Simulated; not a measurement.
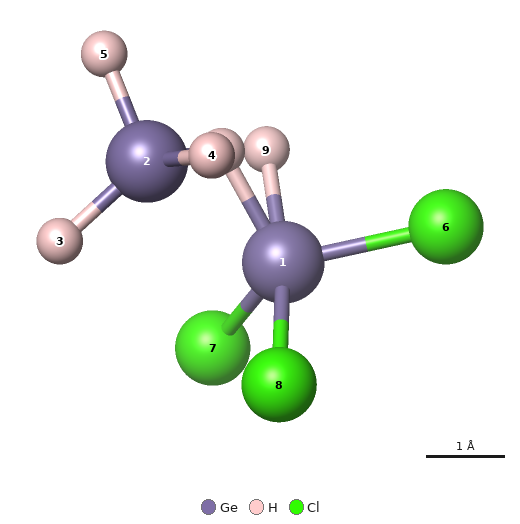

*The starting structure (ball-and-stick view, seen at a tilt; atoms are numbered from 1 in the order of the input). Sticks mark near contacts.*

Bond lengths as drawn: Cl–Ge 2.14 to 2.22 Å and Ge–H 1.52 to 1.94 Å.

Run report: Ge2H5Cl3, molecular dynamics (part 1 of 3)

System: Ge2H5Cl3.
Method: RHF/def2-SVP.

It belongs to a series of runs on one base structure; here: dynamics from the highest image of the converged band. Figures and captions count atoms from 1; the log counts them from 0 in places.

**The input**
```yaml
crystal:
  periodic: [false, false, false]
  atoms:
    - { symbol: Ge, position_ang: [0.245717, 0.349027, 0.022921] }
    - { symbol: Ge, position_ang: [0.033039, 0.018245, 2.791258] }
    - { symbol: H, position_ang: [-1.469756, -0.197117, 2.928609] }
    - { symbol: H, position_ang: [0.847474, -1.251419, 3.010048] }
    - { symbol: H, position_ang: [0.510906, 1.142755, 3.723882] }
    - { symbol: Cl, position_ang: [2.099992, -0.130971, -0.945909] }
    - { symbol: Cl, position_ang: [-1.350056, 1.429685, -0.916649] }
    - { symbol: Cl, position_ang: [-0.664813, -1.673936, -0.012096] }
    - { symbol: H, position_ang: [0.948004, 1.872115, 0.491339] }
    - { symbol: H, position_ang: [0.628491, 1.196315, 1.372696] }
basis:
  gaussian: { orbitals: def2-SVP }
hamiltonian:
  xc: hf
md:
  timestep: 0.5
  n_steps: 200
  ensemble: nve
  temperature: 300.0
  initial_velocities: maxwell_boltzmann
  seed: 4711
```

Machine: 4 threads of Intel Xeon @ 2.90GHz (Ice Lake), 32 GiB of memory available, shared host.

Command:
```bash
dft run input.yaml --threads 4 --pin off --max-ram 5120MiB --backend cpu --events-out ev --progress --plain --runs-dir out
```

**What the program printed**
```
Engine: dft, x86_64-unknown-linux-gnu
Functional definition: HF
  exchange = exact_x
  correlation = 0
1466 factors; integrals over basis functions are off by at most 3.5e-4 eV
mean field evaluation 1: about -150507.4992 eV, gradient 2.7e1 eV
mean field evaluation 2: about -150507.5471 eV, gradient 2.7e1 eV
mean field evaluation 4: about -150509.8878 eV, gradient 2.7e0 eV
mean field evaluation 8: about -150509.9199 eV, gradient 1.5e-4 eV
mean field -150509.91986284 eV, -5531.1375356715 hartree, gradient 1.0e-5 eV, S^2 0.000000; 0 other end points of the search recorded, 0 dependent functions left out
the calculation of the forces begins
reference -150509.91986284 eV, -5531.1375356715 hartree; 60, 60 occupied and 83, 83 virtual orbitals, 1466 factors
md step     0: t =     0.00 fs  T =   300.0 K  F+E_penalty+E_count = -150509.91986284 eV  E_kin = 0.310224 eV  conserved = -150509.60963884 eV  (36 SCF iters)
these checks for a lower state are left out or cut short: starts, cluster_reference, orbital_swaps, neighbouring_geometries, increment
1466 factors; integrals over basis functions are off by at most 3.5e-4 eV
mean field evaluation 16: about -150509.9197 eV, gradient 1.6e-3 eV
mean field -150509.91969398 eV, -5531.1375294660 hartree, gradient 3.0e-5 eV, S^2 0.000000; 0 other end points of the search recorded, 0 dependent functions left out
the calculation of the forces begins
reference -150509.91969398 eV, -5531.1375294660 hartree; 60, 60 occupied and 83, 83 virtual orbitals, 1466 factors
md step     1: t =     0.50 fs  T =   299.9 K  F+E_penalty+E_count = -150509.91969398 eV  E_kin = 0.310084 eV  conserved = -150509.60961036 eV  (36 SCF iters)
[... from here on the SCF iterations and repeated set-up lines of each step are left out, up to the last step ...]
md step     2: t =     1.00 fs  T =   299.9 K  F+E_penalty+E_count = -150509.91961031 eV  E_kin = 0.310073 eV  conserved = -150509.60953746 eV  (36 SCF iters)
md step     3: t =     1.50 fs  T =   301.1 K  F+E_penalty+E_count = -150509.92075007 eV  E_kin = 0.311329 eV  conserved = -150509.60942084 eV  (36 SCF iters)
md step     4: t =     2.00 fs  T =   305.3 K  F+E_penalty+E_count = -150509.92496103 eV  E_kin = 0.315702 eV  conserved = -150509.60925882 eV  (36 SCF iters)
md step     5: t =     2.50 fs  T =   315.0 K  F+E_penalty+E_count = -150509.93483192 eV  E_kin = 0.325785 eV  conserved = -150509.60904682 eV  (36 SCF iters)
md step     6: t =     3.00 fs  T =   333.6 K  F+E_penalty+E_count = -150509.95377551 eV  E_kin = 0.344997 eV  conserved = -150509.60877830 eV  (37 SCF iters)
md step     7: t =     3.50 fs  T =   365.2 K  F+E_penalty+E_count = -150509.98614383 eV  E_kin = 0.377690 eV  conserved = -150509.60845407 eV  (37 SCF iters)
md step     8: t =     4.00 fs  T =   415.0 K  F+E_penalty+E_count = -150510.03725480 eV  E_kin = 0.429153 eV  conserved = -150509.60810210 eV  (37 SCF iters)
md step     9: t =     4.50 fs  T =   488.5 K  F+E_penalty+E_count = -150510.11302145 eV  E_kin = 0.505194 eV  conserved = -150509.60782754 eV  (37 SCF iters)
md step    10: t =     5.00 fs  T =   590.5 K  F+E_penalty+E_count = -150510.21849368 eV  E_kin = 0.610602 eV  conserved = -150509.60789155 eV  (37 SCF iters)
md step    11: t =     5.50 fs  T =   720.8 K  F+E_penalty+E_count = -150510.35420123 eV  E_kin = 0.745408 eV  conserved = -150509.60879371 eV  (37 SCF iters)
md step    12: t =     6.00 fs  T =   868.6 K  F+E_penalty+E_count = -150510.50939366 eV  E_kin = 0.898234 eV  conserved = -150509.61115923 eV  (36 SCF iters)
md step    13: t =     6.50 fs  T =  1005.4 K  F+E_penalty+E_count = -150510.65461234 eV  E_kin = 1.039690 eV  conserved = -150509.61492215 eV  (37 SCF iters)
md step    14: t =     7.00 fs  T =  1091.9 K  F+E_penalty+E_count = -150510.74653558 eV  E_kin = 1.129116 eV  conserved = -150509.61741941 eV  (35 SCF iters)
md step    15: t =     7.50 fs  T =  1118.8 K  F+E_penalty+E_count = -150510.77022003 eV  E_kin = 1.156965 eV  conserved = -150509.61325533 eV  (35 SCF iters)
md step    16: t =     8.00 fs  T =  1163.0 K  F+E_penalty+E_count = -150510.80671910 eV  E_kin = 1.202601 eV  conserved = -150509.60411844 eV  (35 SCF iters)
md step    17: t =     8.50 fs  T =  1337.5 K  F+E_penalty+E_count = -150510.98796618 eV  E_kin = 1.383073 eV  conserved = -150509.60489272 eV  (35 SCF iters)
md step    18: t =     9.00 fs  T =  1630.2 K  F+E_penalty+E_count = -150511.30127408 eV  E_kin = 1.685773 eV  conserved = -150509.61550142 eV  (36 SCF iters)
md step    19: t =     9.50 fs  T =  1906.3 K  F+E_penalty+E_count = -150511.59205452 eV  E_kin = 1.971317 eV  conserved = -150509.62073781 eV  (37 SCF iters)
md step    20: t =    10.00 fs  T =  2076.8 K  F+E_penalty+E_count = -150511.76611235 eV  E_kin = 2.147610 eV  conserved = -150509.61850186 eV  (35 SCF iters)
md step    21: t =    10.50 fs  T =  2152.9 K  F+E_penalty+E_count = -150511.84035397 eV  E_kin = 2.226240 eV  conserved = -150509.61411385 eV  (35 SCF iters)
md step    22: t =    11.00 fs  T =  2189.0 K  F+E_penalty+E_count = -150511.87421095 eV  E_kin = 2.263619 eV  conserved = -150509.61059145 eV  (35 SCF iters)
md step    23: t =    11.50 fs  T =  2235.6 K  F+E_penalty+E_count = -150511.92027937 eV  E_kin = 2.311740 eV  conserved = -150509.60853920 eV  (35 SCF iters)
md step    24: t =    12.00 fs  T =  2323.4 K  F+E_penalty+E_count = -150512.01047873 eV  E_kin = 2.402633 eV  conserved = -150509.60784596 eV  (35 SCF iters)
md step    25: t =    12.50 fs  T =  2463.0 K  F+E_penalty+E_count = -150512.15546556 eV  E_kin = 2.546973 eV  conserved = -150509.60849231 eV  (35 SCF iters)
md step    26: t =    13.00 fs  T =  2643.5 K  F+E_penalty+E_count = -150512.34431551 eV  E_kin = 2.733590 eV  conserved = -150509.61072505 eV  (35 SCF iters)
md step    27: t =    13.50 fs  T =  2830.3 K  F+E_penalty+E_count = -150512.54152245 eV  E_kin = 2.926754 eV  conserved = -150509.61476827 eV  (34 SCF iters)
md step    28: t =    14.00 fs  T =  2965.8 K  F+E_penalty+E_count = -150512.68654944 eV  E_kin = 3.066894 eV  conserved = -150509.61965500 eV  (34 SCF iters)
md step    29: t =    14.50 fs  T =  2991.5 K  F+E_penalty+E_count = -150512.71449423 eV  E_kin = 3.093451 eV  conserved = -150509.62104308 eV  (34 SCF iters)
md step    30: t =    15.00 fs  T =  2912.3 K  F+E_penalty+E_count = -150512.62444051 eV  E_kin = 3.011540 eV  conserved = -150509.61290071 eV  (34 SCF iters)
md step    31: t =    15.50 fs  T =  2850.9 K  F+E_penalty+E_count = -150512.55020469 eV  E_kin = 2.948056 eV  conserved = -150509.60214839 eV  (35 SCF iters)
md step    32: t =    16.00 fs  T =  2935.3 K  F+E_penalty+E_count = -150512.64195229 eV  E_kin = 3.035286 eV  conserved = -150509.60666632 eV  (35 SCF iters)
md step    33: t =    16.50 fs  T =  3114.0 K  F+E_penalty+E_count = -150512.83814229 eV  E_kin = 3.220096 eV  conserved = -150509.61804585 eV  (34 SCF iters)
md step    34: t =    17.00 fs  T =  3237.9 K  F+E_penalty+E_count = -150512.96882152 eV  E_kin = 3.348227 eV  conserved = -150509.62059472 eV  (34 SCF iters)
md step    35: t =    17.50 fs  T =  3247.7 K  F+E_penalty+E_count = -150512.97488639 eV  E_kin = 3.358347 eV  conserved = -150509.61653944 eV  (34 SCF iters)
md step    36: t =    18.00 fs  T =  3182.1 K  F+E_penalty+E_count = -150512.90237389 eV  E_kin = 3.290546 eV  conserved = -150509.61182765 eV  (34 SCF iters)
md step    37: t =    18.50 fs  T =  3104.1 K  F+E_penalty+E_count = -150512.81854649 eV  E_kin = 3.209863 eV  conserved = -150509.60868350 eV  (29 SCF iters)
md step    38: t =    19.00 fs  T =  3060.5 K  F+E_penalty+E_count = -150512.77194558 eV  E_kin = 3.164754 eV  conserved = -150509.60719145 eV  (30 SCF iters)
md step    39: t =    19.50 fs  T =  3074.7 K  F+E_penalty+E_count = -150512.78656249 eV  E_kin = 3.179512 eV  conserved = -150509.60705035 eV  (30 SCF iters)
md step    40: t =    20.00 fs  T =  3149.1 K  F+E_penalty+E_count = -150512.86460907 eV  E_kin = 3.256398 eV  conserved = -150509.60821074 eV  (30 SCF iters)
md step    41: t =    20.50 fs  T =  3265.0 K  F+E_penalty+E_count = -150512.98714362 eV  E_kin = 3.376231 eV  conserved = -150509.61091244 eV  (30 SCF iters)
md step    42: t =    21.00 fs  T =  3381.3 K  F+E_penalty+E_count = -150513.11172495 eV  E_kin = 3.496487 eV  conserved = -150509.61523844 eV  (31 SCF iters)
md step    43: t =    21.50 fs  T =  3438.0 K  F+E_penalty+E_count = -150513.17489671 eV  E_kin = 3.555214 eV  conserved = -150509.61968306 eV  (28 SCF iters)
md step    44: t =    22.00 fs  T =  3386.5 K  F+E_penalty+E_count = -150513.12115715 eV  E_kin = 3.501961 eV  conserved = -150509.61919622 eV  (28 SCF iters)
md step    45: t =    22.50 fs  T =  3257.9 K  F+E_penalty+E_count = -150512.97823256 eV  E_kin = 3.368895 eV  conserved = -150509.60933765 eV  (29 SCF iters)
md step    46: t =    23.00 fs  T =  3189.6 K  F+E_penalty+E_count = -150512.89957731 eV  E_kin = 3.298295 eV  conserved = -150509.60128204 eV  (30 SCF iters)
md step    47: t =    23.50 fs  T =  3275.5 K  F+E_penalty+E_count = -150512.99618740 eV  E_kin = 3.387177 eV  conserved = -150509.60901056 eV  (30 SCF iters)
md step    48: t =    24.00 fs  T =  3426.1 K  F+E_penalty+E_count = -150513.16182681 eV  E_kin = 3.542863 eV  conserved = -150509.61896401 eV  (30 SCF iters)
md step    49: t =    24.50 fs  T =  3503.3 K  F+E_penalty+E_count = -150513.24222855 eV  E_kin = 3.622643 eV  conserved = -150509.61958535 eV  (28 SCF iters)
md step    50: t =    25.00 fs  T =  3474.1 K  F+E_penalty+E_count = -150513.20762478 eV  E_kin = 3.592471 eV  conserved = -150509.61515353 eV  (29 SCF iters)
md step    51: t =    25.50 fs  T =  3386.8 K  F+E_penalty+E_count = -150513.11300273 eV  E_kin = 3.502209 eV  conserved = -150509.61079376 eV  (29 SCF iters)
md step    52: t =    26.00 fs  T =  3301.5 K  F+E_penalty+E_count = -150513.02208884 eV  E_kin = 3.414021 eV  conserved = -150509.60806823 eV  (30 SCF iters)
md step    53: t =    26.50 fs  T =  3259.5 K  F+E_penalty+E_count = -150512.97753689 eV  E_kin = 3.370634 eV  conserved = -150509.60690321 eV  (30 SCF iters)
md step    54: t =    27.00 fs  T =  3279.5 K  F+E_penalty+E_count = -150512.99826526 eV  E_kin = 3.391225 eV  conserved = -150509.60704019 eV  (30 SCF iters)
md step    55: t =    27.50 fs  T =  3359.1 K  F+E_penalty+E_count = -150513.08203761 eV  E_kin = 3.473537 eV  conserved = -150509.60850092 eV  (30 SCF iters)
md step    56: t =    28.00 fs  T =  3475.3 K  F+E_penalty+E_count = -150513.20524874 eV  E_kin = 3.593696 eV  conserved = -150509.61155249 eV  (29 SCF iters)
md step    57: t =    28.50 fs  T =  3582.3 K  F+E_penalty+E_count = -150513.32054986 eV  E_kin = 3.704433 eV  conserved = -150509.61611703 eV  (29 SCF iters)
md step    58: t =    29.00 fs  T =  3618.9 K  F+E_penalty+E_count = -150513.36234251 eV  E_kin = 3.742227 eV  conserved = -150509.62011569 eV  (28 SCF iters)
md step    59: t =    29.50 fs  T =  3545.5 K  F+E_penalty+E_count = -150513.28426215 eV  E_kin = 3.666369 eV  conserved = -150509.61789302 eV  (28 SCF iters)
md step    60: t =    30.00 fs  T =  3416.3 K  F+E_penalty+E_count = -150513.13963742 eV  E_kin = 3.532764 eV  conserved = -150509.60687387 eV  (29 SCF iters)
md step    61: t =    30.50 fs  T =  3377.3 K  F+E_penalty+E_count = -150513.09389972 eV  E_kin = 3.492362 eV  conserved = -150509.60153778 eV  (29 SCF iters)
md step    62: t =    31.00 fs  T =  3489.6 K  F+E_penalty+E_count = -150513.21991145 eV  E_kin = 3.608561 eV  conserved = -150509.61135086 eV  (30 SCF iters)
md step    63: t =    31.50 fs  T =  3637.3 K  F+E_penalty+E_count = -150513.38102509 eV  E_kin = 3.761296 eV  conserved = -150509.61972898 eV  (29 SCF iters)
md step    64: t =    32.00 fs  T =  3696.7 K  F+E_penalty+E_count = -150513.44151543 eV  E_kin = 3.822669 eV  conserved = -150509.61884633 eV  (30 SCF iters)
md step    65: t =    32.50 fs  T =  3656.0 K  F+E_penalty+E_count = -150513.39480767 eV  E_kin = 3.780631 eV  conserved = -150509.61417618 eV  (28 SCF iters)
md step    66: t =    33.00 fs  T =  3570.1 K  F+E_penalty+E_count = -150513.30184981 eV  E_kin = 3.691733 eV  conserved = -150509.61011656 eV  (30 SCF iters)
md step    67: t =    33.50 fs  T =  3496.1 K  F+E_penalty+E_count = -150513.22299579 eV  E_kin = 3.615260 eV  conserved = -150509.60773601 eV  (31 SCF iters)
md step    68: t =    34.00 fs  T =  3470.7 K  F+E_penalty+E_count = -150513.19585714 eV  E_kin = 3.589008 eV  conserved = -150509.60684945 eV  (30 SCF iters)
md step    69: t =    34.50 fs  T =  3508.1 K  F+E_penalty+E_count = -150513.23490454 eV  E_kin = 3.627667 eV  conserved = -150509.60723714 eV  (30 SCF iters)
md step    70: t =    35.00 fs  T =  3602.1 K  F+E_penalty+E_count = -150513.33379588 eV  E_kin = 3.724809 eV  conserved = -150509.60898644 eV  (30 SCF iters)
md step    71: t =    35.50 fs  T =  3725.1 K  F+E_penalty+E_count = -150513.46442903 eV  E_kin = 3.852058 eV  conserved = -150509.61237125 eV  (29 SCF iters)
md step    72: t =    36.00 fs  T =  3827.3 K  F+E_penalty+E_count = -150513.57486914 eV  E_kin = 3.957773 eV  conserved = -150509.61709634 eV  (29 SCF iters)
md step    73: t =    36.50 fs  T =  3847.2 K  F+E_penalty+E_count = -150513.59871658 eV  E_kin = 3.978286 eV  conserved = -150509.62043079 eV  (34 SCF iters)
md step    74: t =    37.00 fs  T =  3757.5 K  F+E_penalty+E_count = -150513.50185613 eV  E_kin = 3.885528 eV  conserved = -150509.61632854 eV  (34 SCF iters)
md step    75: t =    37.50 fs  T =  3635.4 K  F+E_penalty+E_count = -150513.36412155 eV  E_kin = 3.759337 eV  conserved = -150509.60478480 eV  (35 SCF iters)
md step    76: t =    38.00 fs  T =  3627.6 K  F+E_penalty+E_count = -150513.35386126 eV  E_kin = 3.751218 eV  conserved = -150509.60264356 eV  (35 SCF iters)
md step    77: t =    38.50 fs  T =  3758.4 K  F+E_penalty+E_count = -150513.50017965 eV  E_kin = 3.886440 eV  conserved = -150509.61373932 eV  (35 SCF iters)
md step    78: t =    39.00 fs  T =  3892.9 K  F+E_penalty+E_count = -150513.64584458 eV  E_kin = 4.025569 eV  conserved = -150509.62027603 eV  (34 SCF iters)
md step    79: t =    39.50 fs  T =  3926.4 K  F+E_penalty+E_count = -150513.67838641 eV  E_kin = 4.060245 eV  conserved = -150509.61814112 eV  (34 SCF iters)
md step    80: t =    40.00 fs  T =  3866.3 K  F+E_penalty+E_count = -150513.61140847 eV  E_kin = 3.998033 eV  conserved = -150509.61337527 eV  (34 SCF iters)
md step    81: t =    40.50 fs  T =  3771.3 K  F+E_penalty+E_count = -150513.50947682 eV  E_kin = 3.899853 eV  conserved = -150509.60962364 eV  (34 SCF iters)
md step    82: t =    41.00 fs  T =  3695.7 K  F+E_penalty+E_count = -150513.42919996 eV  E_kin = 3.821642 eV  conserved = -150509.60755774 eV  (35 SCF iters)
md step    83: t =    41.50 fs  T =  3671.4 K  F+E_penalty+E_count = -150513.40349411 eV  E_kin = 3.796568 eV  conserved = -150509.60692606 eV  (35 SCF iters)
md step    84: t =    42.00 fs  T =  3708.8 K  F+E_penalty+E_count = -150513.44271745 eV  E_kin = 3.835161 eV  conserved = -150509.60755693 eV  (35 SCF iters)
md step    85: t =    42.50 fs  T =  3797.6 K  F+E_penalty+E_count = -150513.53657352 eV  E_kin = 3.926980 eV  conserved = -150509.60959312 eV  (35 SCF iters)
md step    86: t =    43.00 fs  T =  3906.2 K  F+E_penalty+E_count = -150513.65257929 eV  E_kin = 4.039293 eV  conserved = -150509.61328599 eV  (34 SCF iters)
md step    87: t =    43.50 fs  T =  3981.1 K  F+E_penalty+E_count = -150513.73480666 eV  E_kin = 4.116758 eV  conserved = -150509.61804864 eV  (34 SCF iters)
md step    88: t =    44.00 fs  T =  3962.7 K  F+E_penalty+E_count = -150513.71820507 eV  E_kin = 4.097771 eV  conserved = -150509.62043449 eV  (34 SCF iters)
```

The run behind this (10 atoms in its input) needed 7 min of wall time on 4 threads of Intel Xeon Platinum 8375C (Ice Lake). The machine was shared, and the program was a development build.
